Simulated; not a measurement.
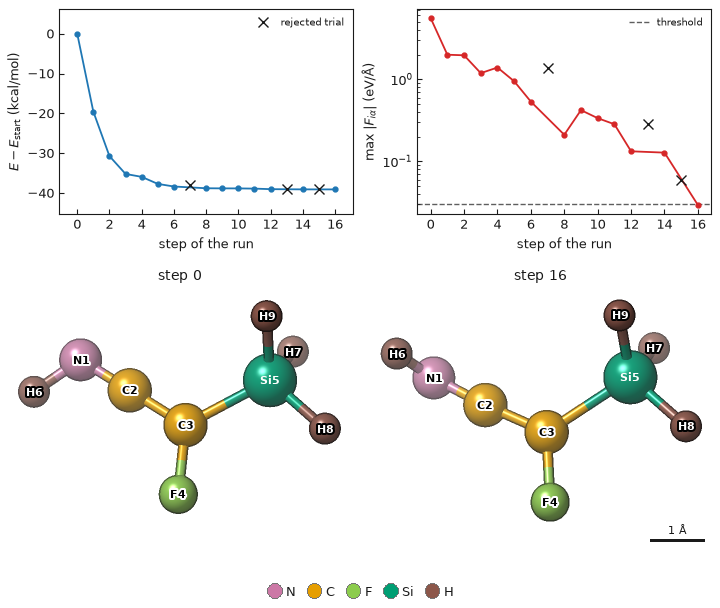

First and last geometry of a relaxation of C2H4FNSi (coarse preliminary run), with the history of the run. The picture is a ball-and-stick view, seen at a tilt.

The start comes from a force field.

These are results of RKS PBE-D4/def2-SVP, not measurements. Set-up: force threshold 0.03 eV/Å; at most 200 steps.

**What do the curves and the structures tell?**

It converged. The atom that moves furthest after the best rigid fit is H6 (0.79 Å). By element the largest moves are H 0.79 Å, N 0.44 Å, C 0.31 Å, F 0.27 Å, Si 0.06 Å. Among the contacts that change: C3–Si5 1.800 → 1.889 Å, N1–C2 1.167 → 1.237 Å, Si5–H8 1.447 → 1.501 Å, C3–F4 1.329 → 1.370 Å. Bond angles that change, for instance: N1–C2–C3 178.0° → 170.9°, F4–C3–Si5 122.8° → 117.3°, C2–N1–H6 111.0° → 115.6°. Over 13 accepted moves (16 points after the start) the energy falls by 39.1 kcal/mol. The largest force component goes from 5.6 to 0.029 eV/Å. The line search rejected the trial steps at points 7, 13, 15 of the run, counted from 0. Cost: 31 s on 2 threads of Arm Neoverse V1 (shared host).
